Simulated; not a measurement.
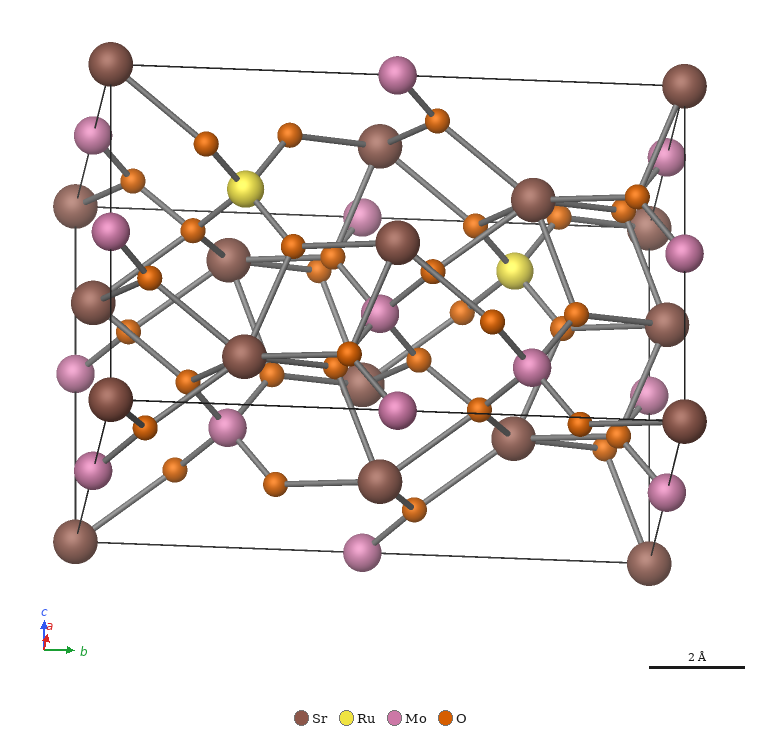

*The input geometry (ball-and-stick view of the cell 2 times as large as that of the calculation, set on its symmetry axes, seen at an oblique angle).*

Single-point calculation of Sr$_{4}$Mo$_{3}$RuO$_{16}$ (part 1 of 2)

System: Sr$_{4}$Mo$_{3}$RuO$_{16}$ (C2, 24 atoms in the cell).
Method: DFT PBE+U, scalar-relativistic, plane waves, PAW, Ueff = 4.38 eV on Mo d, spin-polarised.

The structure was built on a prototype by a generator; it need not be a known phase. Figures and captions count atoms from 1; the log counts them from 0 in places.

Output
```
Warning: the band count 112 (scf.n_extra_bands) hosts the net moment |M| = 1.5700 μB (N_el = 194) but caps the reachable moment at 2·n_bands − N_el = 30.0000 μB, below the 122 bands that the automatic rule leaves for it — a moment growing past the seed, or the majority channel's smearing tail, pins there with fewer empty majority states than that count leaves; raise or omit scf.n_extra_bands unless the cap is intended
Sr: projections on atomic orbitals take those of the free atom [Ar 3d10] 4s2 4p6 5s2, of charge +0.00 (hamiltonian.pseudopotentials.projection_atoms); the dataset's partial waves leave at most 2.8e-6 of an orbital's norm unspanned inside its sphere
Ru: projections on atomic orbitals take those of the free atom [Ar 3d10] 4s2 4p6 4d7 5s1, of charge +0.00 (hamiltonian.pseudopotentials.projection_atoms); the dataset's partial waves leave at most 8.1e-6 of an orbital's norm unspanned inside its sphere
Mo: projections on atomic orbitals take those of the free atom [Ar 3d10] 4s2 4p6 4d5 5s1, of charge +0.00 (hamiltonian.pseudopotentials.projection_atoms); the dataset's partial waves leave at most 6.0e-6 of an orbital's norm unspanned inside its sphere
O: projections on atomic orbitals take those of the free atom [He] 2s2 2p4, of charge +0.00 (hamiltonian.pseudopotentials.projection_atoms); the dataset's partial waves leave at most 1.9e-8 of an orbital's norm unspanned inside its sphere
scf.n_extra_bands = 15 over 97 filled bands (N_el = 194.0): the run solves 112 bands
Engine: dft, x86_64-unknown-linux-gnu
Pseudopotentials: kind: paw
Pseudopotential: Sr, paw, valence charge 10, recommended cutoff 420 eV (normal), Sr.paw
Pseudopotential: Ru, paw, valence charge 16, recommended cutoff 420 eV (normal), Ru.paw
Pseudopotential: Mo, paw, valence charge 14, recommended cutoff 420 eV (normal), Mo.paw
Pseudopotential: O, paw, valence charge 6, recommended cutoff 420 eV (normal), O.paw
Functional definition: PBE
  parameter kappa = 0.804
  parameter beta = 0.06672455060314922
  exchange = pbe_x(kappa = kappa, mu = beta*pi^2/3)
  correlation = pbe_c(beta = beta)
Crystal: 24 atoms, lattice volume = 363.957 Å³
Basis set: ecut = 420 eV, 7125 PW (Γ), exchange–correlation on 100×100×108 points (8 copies of the dense FFT grid, shifted against one another)
Bands: 112, of which v1, the nominal top of the filled ones, is band 97 counted from 1 (96 counted from 0)
Symmetry: 2 space group operations
Space group: C2 (ITA 5), of the structure as read, at distance tolerance 7.1e-5 Å
Magnetic group: BNS 5.13 (UNI 20), of the structure as read, at distance tolerance 7.1e-5 Å
k-points: 24 of 64 (time reversal used)
Non-local potential: Sr, projectors of the file, l = 0: 3, l = 1: 2, l = 2: 2
Non-local potential: Ru, projectors of the file, l = 0: 3, l = 1: 2, l = 2: 2, l = 3: 1
Non-local potential: Mo, projectors of the file, l = 0: 3, l = 1: 2, l = 2: 2, l = 3: 1
Non-local potential: O, projectors of the file, l = 0: 2, l = 1: 2, l = 2: 1
PAW form: soft (Blöchl's): semilocal exchange-correlation on the pseudo side does not see the compensation charge
PAW one-centre angular grid: Sr, 110 points (default); XC on 64 Gauss nodes
PAW one-centre angular grid: Ru, 590 points (default); XC on 64 Gauss nodes
PAW one-centre angular grid: Mo, 590 points (default); XC on 64 Gauss nodes
PAW one-centre angular grid: O, 110 points (default); XC on 64 Gauss nodes
Initial density: superposition of atomic densities (chi_scale 0.1, normalization cell, long waves kept (reshape's long-wave potential 0.03 eV rms))
Starting moments: Σ|m| = 1.57 μB on 5 of 24 sites
Initial wavefunctions: pseudopotential atomic-orbital guess
Functional: x = pbe(κ = 0.804, μ = 0.2195149727645171), c = pbe(β = 0.06672455060314922)
SCF iter   1: F=—  HF=-44022.187724 eV  |F-HF|=—  |Δ(HF+E_count)|=         —  Δρ=5.86e-2 (↑5.55e-2 ↓5.86e-2)  dr2=8.80e1  dr2_m=4.87e-1  M=2.000 μB ∫|m|=2.009 μB  β_m=0.30  ethr=3.10e-3  ⟨swp⟩=10.0  Hψ=27505  notcnv=0
preconditioner: auto → Resta (q_TF=auto, 2.457 Å⁻¹)  ε∞=4.4  [insulator: Δε(μ)=0.110 eV  Ē_g=13.051 eV  σ=0.020 eV  W_gap=1.00  n_scr=84 (ndim 8)  ℏωp=24.2 eV  f_vac=0.000  D(μ)=0.00/eV (n_scr^D=0)  ε∞_Penn≈4.4]
spin=Collinear: Resta preconditioning applied to the charge; magnetization (m = ρ↑ − ρ↓) channel mixes plain (no charge-response kernel on spin).
SCF iter   2: F=—  HF=-44007.959262 eV  |F-HF|=—  |Δ(HF+E_count)|=    1.42e1  Δρ=2.77e-2 (↑2.77e-2 ↓2.62e-2)  dr2=1.78e1  dr2_m=1.51e-1  M=2.000 μB ∫|m|=2.016 μB  β_m=1.00  ethr=3.10e-3  ⟨swp⟩=4.1  Hψ=11764  notcnv=0  defer=398
SCF iter   3: F=—  HF=-44004.641634 eV  |F-HF|=—  |Δ(HF+E_count)|=    3.32e0  Δρ=1.60e-2 (↑1.60e-2 ↓1.58e-2)  dr2=3.90e0  dr2_m=3.86e-3  M=2.000 μB ∫|m|=2.064 μB  β_m=1.00  ethr=3.10e-3  ⟨swp⟩=3.7  Hψ=8809  notcnv=0  defer=398
SCF iter   4: F=—  HF=-44003.746112 eV  |F-HF|=—  |Δ(HF+E_count)|=   8.96e-1  Δρ=7.20e-3 (↑7.20e-3 ↓7.07e-3)  dr2=1.08e0  dr2_m=6.47e-4  M=2.000 μB ∫|m|=2.068 μB  β_m=1.00  ethr=2.01e-3  ⟨swp⟩=3.7  Hψ=10581  notcnv=0  defer=399
SCF iter   5: F=—  HF=-44003.544950 eV  |F-HF|=—  |Δ(HF+E_count)|=   2.01e-1  Δρ=3.99e-3 (↑3.99e-3 ↓3.95e-3)  dr2=2.48e-1  dr2_m=4.60e-4  M=2.000 μB ∫|m|=2.071 μB  β_m=0.30  ethr=5.59e-4  ⟨swp⟩=3.6  Hψ=9493  notcnv=0  defer=399
SCF iter   6: F=—  HF=-44003.544582 eV  |F-HF|=—  |Δ(HF+E_count)|=   3.68e-4  Δρ=1.92e-3 (↑1.92e-3 ↓1.90e-3)  dr2=3.98e-2  dr2_m=1.81e-4  M=2.000 μB ∫|m|=2.072 μB  β_m=0.30  ethr=1.28e-4  ⟨swp⟩=3.5  Hψ=9753  notcnv=0  defer=399
SCF iter   7: F=—  HF=-44003.552940 eV  |F-HF|=—  |Δ(HF+E_count)|=   8.36e-3  Δρ=1.21e-3 (↑1.11e-3 ↓1.21e-3)  dr2=1.76e-2  dr2_m=2.04e-4  M=2.000 μB ∫|m|=2.073 μB  β_m=0.30  ethr=2.05e-5  ⟨swp⟩=2.0  Hψ=9891  notcnv=0  defer=399
SCF iter   8: F=—  HF=-44003.557733 eV  |F-HF|=—  |Δ(HF+E_count)|=   4.79e-3  Δρ=4.69e-4 (↑4.69e-4 ↓4.20e-4)  dr2=2.80e-3  dr2_m=8.76e-5  M=2.000 μB ∫|m|=2.074 μB  β_m=0.30  ethr=9.09e-6  ⟨swp⟩=2.0  Hψ=7648  notcnv=0  defer=399
SCF iter   9: F=—  HF=-44003.559024 eV  |F-HF|=—  |Δ(HF+E_count)|=   1.29e-3  Δρ=2.79e-4 (↑2.71e-4 ↓2.79e-4)  dr2=9.17e-4  dr2_m=7.59e-5  M=2.000 μB ∫|m|=2.074 μB  β_m=0.30  ethr=1.44e-6  ⟨swp⟩=2.2  Hψ=7937  notcnv=0  defer=399
Mixer restart at iter 9: flushing history
spin-set hold released at iteration 9 (site moments contracting): the magnetisation degrees of freedom join the quasi-Newton model from the next iteration; the mixer history was flushed
SCF iter  10: F=—  HF=-44003.559555 eV  |F-HF|=—  |Δ(HF+E_count)|=   5.30e-4  Δρ=1.95e-4 (↑1.95e-4 ↓1.70e-4)  dr2=2.37e-4  dr2_m=4.36e-5  M=2.000 μB ∫|m|=2.075 μB  β_m=0.49  ethr=4.73e-7  ⟨swp⟩=2.0  Hψ=5797  notcnv=0  defer=399
SCF iter  11: F=—  HF=-44003.560247 eV  |F-HF|=—  |Δ(HF+E_count)|=   6.93e-4  Δρ=1.30e-4 (↑9.44e-5 ↓1.30e-4)  dr2=1.38e-4  dr2_m=1.45e-5  M=2.000 μB ∫|m|=2.076 μB  β_m=0.54  ethr=1.22e-7  ⟨swp⟩=2.0  Hψ=9688  notcnv=0  defer=399
SCF iter  12: F=—  HF=-44003.560422 eV  |F-HF|=—  |Δ(HF+E_count)|=   1.75e-4  Δρ=4.70e-5 (↑4.70e-5 ↓3.85e-5)  dr2=2.87e-5  dr2_m=8.44e-7  M=2.000 μB ∫|m|=2.077 μB  β_m=0.54  ethr=7.11e-8  ⟨swp⟩=2.0  Hψ=8465  notcnv=0  defer=399
SCF iter  13: F=—  HF=-44003.560436 eV  |F-HF|=—  |Δ(HF+E_count)|=   1.35e-5  Δρ=2.70e-5 (↑1.77e-5 ↓2.70e-5)  dr2=8.39e-6  dr2_m=4.01e-7  M=2.000 μB ∫|m|=2.077 μB  β_m=0.65  ethr=1.48e-8  ⟨swp⟩=2.0  Hψ=8222  notcnv=0  defer=399
SCF iter  14: F=—  HF=-44003.560445 eV  |F-HF|=—  |Δ(HF+E_count)|=   9.70e-6  Δρ=1.04e-5 (↑7.91e-6 ↓1.04e-5)  dr2=1.45e-6  dr2_m=2.18e-8  M=2.000 μB ∫|m|=2.077 μB  β_m=0.75  ethr=4.32e-9  ⟨swp⟩=2.0  Hψ=7235  notcnv=0  defer=399
SCF iter  15: F=—  HF=-44003.560448 eV  |F-HF|=—  |Δ(HF+E_count)|=   2.48e-6  Δρ=3.26e-6 (↑3.04e-6 ↓3.26e-6)  dr2=1.75e-7  dr2_m=1.84e-9  M=2.000 μB ∫|m|=2.077 μB  β_m=0.78  ethr=7.48e-10  ⟨swp⟩=2.0  Hψ=8249  notcnv=0  defer=399
SCF iter  16: F=—  HF=-44003.560448 eV  |F-HF|=—  |Δ(HF+E_count)|=   1.44e-7  Δρ=2.71e-6 (↑2.59e-6 ↓2.71e-6)  dr2=1.01e-7  dr2_m=1.43e-9  M=2.000 μB ∫|m|=2.077 μB  β_m=0.69  ethr=5.15e-11  ⟨swp⟩=19.7  Hψ=45772  notcnv=0
SCF iter  17: F=-44003.560448 eV  HF=-44003.560448 eV  |F-HF|=2.74e-9  |Δ(HF+E_count)|=  8.22e-10  Δρ=7.57e-7 (↑7.57e-7 ↓6.22e-7)  dr2=5.55e-9  dr2_m=2.94e-10  M=2.000 μB ∫|m|=2.077 μB  ethr=5.15e-11  ⟨swp⟩=8.0  Hψ=33317  notcnv=0
SCF 1 converged in 17 iterations: F = -44003.560448 eV  dr2 = 5.55e-9
  greatest PAW one-centre occupation: 0.999 electrons in one spin orbital (limit 2), on the Ru atom at site 4 (counted from 0), in its partial waves of l = 0
```

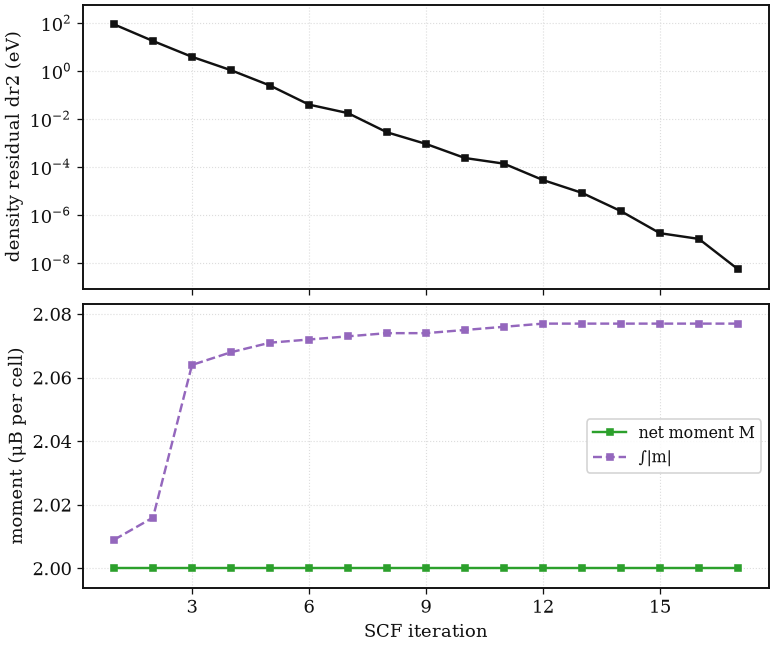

*Convergence of the self-consistent field: density residual dr2 and magnetic moment against the SCF iteration.*

The residual falls at every step. The net moment stays at 2.0 μB per cell.

```
NSCF: frozen V_eff on 3 k-points
SCF converged after 17 iterations
Magnetization: 2.0000 μB (98.0000 up, 96.0000 down)
Absolute magnetization: 2.0805 μB (∫|ρ↑−ρ↓|, with the PAW one-centre terms)
Spin contamination: 0.0043 ħ² per cell (⟨S²⟩ above its minimum at these occupations)
Per-site moments (μB) at R_I (Å): [(0.004066653348779838, 1.0751487061720746), (0.004121025624984283, 1.0771252866028556), (0.0033019572544859778, 1.078604262397143), (0.0033019572544860307, 1.0786042623971428), (0.769692920070973, 0.7369704630638935), (0.0011979145356212997, 0.7363196214240882), (0.0016007280302369733, 0.7359395817178621), (0.0016007280302369749, 0.7359395817178621), (0.16609835985555133, 0.7369704630638936), (0.0008012006519981217, 0.7364009167520448), (0.00022521335892735275, 0.7360402969067209), (0.002717144395140521, 0.7370997669266307), (0.16609835985555135, 0.7369704630638935), (0.0008012006519981321, 0.7364009167520451), (0.0027171443951404303, 0.7370997669266307), (0.00022521335892736904, 0.7360402969067213), (0.002310484147126467, 0.7372371770083614), (0.0007570392753088359, 0.7359395817178621), (0.1661138121250399, 0.7371060040207369), (0.000760152012913981, 0.7363196214240885), (0.0007570392753087128, 0.7359395817178621), (0.0023104841471263916, 0.7372371770083613), (0.16611381212504, 0.7371060040207369), (0.000760152012913919, 0.7363196214240882)]
Free energy (F): -44003.560448 eV
Harris-Foulkes:  -44003.560448 eV  (|F-HF|=2.74e-9)
Internal energy: -44003.560448 eV  (E = F + TS)
E sigma→0 (E₀):  -44003.560448 eV
Fermi energy:    8.120583 eV
--- Per-component energies (eV) ---
  E_band       = -1561.759600
  E_kinetic    = 5590.596913
  E_local      = -15610.667454  (includes V_loc(G=0)·N_el)
  E_nonlocal   = 2337.788304
  E_hartree    = 5280.427297
  E_xc         = -2607.234110
  E_vxc        = -3068.839767  (∫ρ·V_xc dr)
  E_hubbard    = 15.777039  (on-site DFT+U / exact-exchange correction)
  E_vhub       = 5.209571  (the Hubbard potential's part of the band-sum identity)
  E_paw        = -26363.776589  (= ΣΔE_a)
  E_vpaw       = -1376.740746  (= ΣTr[D̂ρ^β])
  E_aug_tail   = 0.039396  (compensation charges beyond the density's cutoff)
  E_ewald      = -12646.511245
  E_smearing   = -0.000000  (= −TS)
  E_closure    = 0.000000  (closes the sum)
  Σ components = -44003.560448   (vs F -44003.560448, Δ=0.00e0)
--- Forces (eV/Å), atoms counted from 1 ---
  atom   1  Sr     0.00000000     0.00000000     0.00041080
  atom   2  Sr     0.00000000     0.00000000     0.00005519
  atom   3  Sr     0.00172866    -0.00001970    -0.00036710
  atom   4  Sr    -0.00172866     0.00001970    -0.00036710
  atom   5  Ru     0.00000000     0.00000000     0.00116562
  atom   6  Mo     0.00000000     0.00000000     0.00217867
  atom   7  Mo     0.00042450    -0.00182022    -0.00116497
  atom   8  Mo    -0.00042450     0.00182022    -0.00116497
  atom   9  O      0.00058487     0.00010456    -0.00084036
  atom  10  O     -0.00002075    -0.00067264     0.00011700
  atom  11  O      0.00017859     0.00051255    -0.00048473
  atom  12  O     -0.00004292    -0.00060472     0.00103492
  atom  13  O     -0.00058487    -0.00010456    -0.00084036
  atom  14  O      0.00002075     0.00067264     0.00011700
  atom  15  O      0.00004292     0.00060472     0.00103492
  atom  16  O     -0.00017859    -0.00051255    -0.00048473
  atom  17  O     -0.00029522     0.00062156     0.00016654
  atom  18  O     -0.00009965    -0.00021028    -0.00006269
  atom  19  O      0.00047588     0.00046413     0.00027714
  atom  20  O     -0.00007412     0.00043248    -0.00058684
  atom  21  O      0.00009965     0.00021028    -0.00006269
  atom  22  O      0.00029522    -0.00062156     0.00016654
  atom  23  O     -0.00047588    -0.00046413     0.00027714
  atom  24  O      0.00007412    -0.00043248    -0.00058684
  max |Σ_I F_I| component: 1.19e-5 eV/Å
--- Stress (GPa, compression-positive) ---
        0.003449      -0.001768       0.000000
       -0.001768       0.003379       0.000000
        0.000000       0.000000       0.003379
  P = ⅓ Tr σ = 0.0034 GPa (0.034 kbar)
--- Band table (eV; the first three rows and the last of 48) ---
```

Run time: the run behind this (24 atoms in its input) took 2.2 min (wall time) on 8 threads of Intel Xeon at 2.5 GHz (Skylake/Cascade Lake), with a peak memory of 2.9 GiB. Command: `dft run input.yaml --threads 8 --pin off --max-ram 22528MiB --backend cpu --events-out ev --progress --plain --runs-dir out`. The machine was shared, so the time is rough. The program was a development build.
